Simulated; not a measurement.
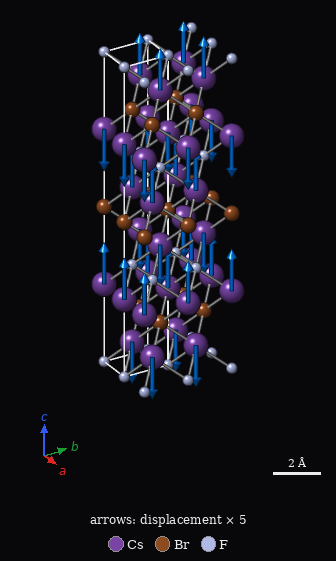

This is a relaxation of crystalline Cs2BrF (a generated structure, set up in R-3m) (coarse preliminary run). The starting structure is drawn; blue arrows show the displacements (the part carried along by the change of the cell is left out), magnified 5 times.

The picture is a ball-and-stick view of the conventional cell (3 times the calculation's cell), repeated 2 × 2 × 1 with one cell outlined, seen slightly off an axis. Lengths and directions refer to the drawn axes.

Computed with DFT PBEsol, scalar-relativistic, plane waves, PAW. (plane-wave cutoff 420 eV; k-point mesh 9 × 9 × 9; occupations gaussian; smearing width 0.1 eV; no spin polarisation; cell and atoms relaxed; force threshold 0.05 eV/Å; at most 80 steps)

Question: Atoms of which element are displaced furthest, and by how much?

Answer: Caesium: up to 0.37 Å, against 0.00 Å for fluorine.

Question: What happened in the run?

Answer: The largest moves relative to the cell, 0.37 Å, are those of Cs atoms. F and Br stay in place. Cell: a = b 2.798 → 4.546 Å (+62.5 %), c 13.707 → 23.416 Å (+70.8 %). Volume +351.0 %. Among the contacts that change: Cs–Cs 2.798 → 5.341 Å, Br–Cs 3.427 → 5.741 Å, Br–Cs 3.427 → 5.479 Å, Br–Br 2.798 → 4.546 Å. Among the angles between lasting bonds that change: Br–Cs–F 180.0° → 169.5°, Cs–Br–Cs 90.0° → 80.8°, Br–Cs–Br 90.0° → 80.8°. The space group stays R-3m (No. 166). The energy falls by 20141 meV per atom in 17 accepted moves (20 points after the start). Largest force component: 24 eV/Å at the start, 0.004 eV/Å at the end. The pressure goes from 823.73 to −0.02 GPa. At 3 points the geometry stayed and the basis and grid were re-selected for the new cell (energy shift of 1431 meV per atom at most each time). The run took of the order of 80 core-seconds on a shared host.
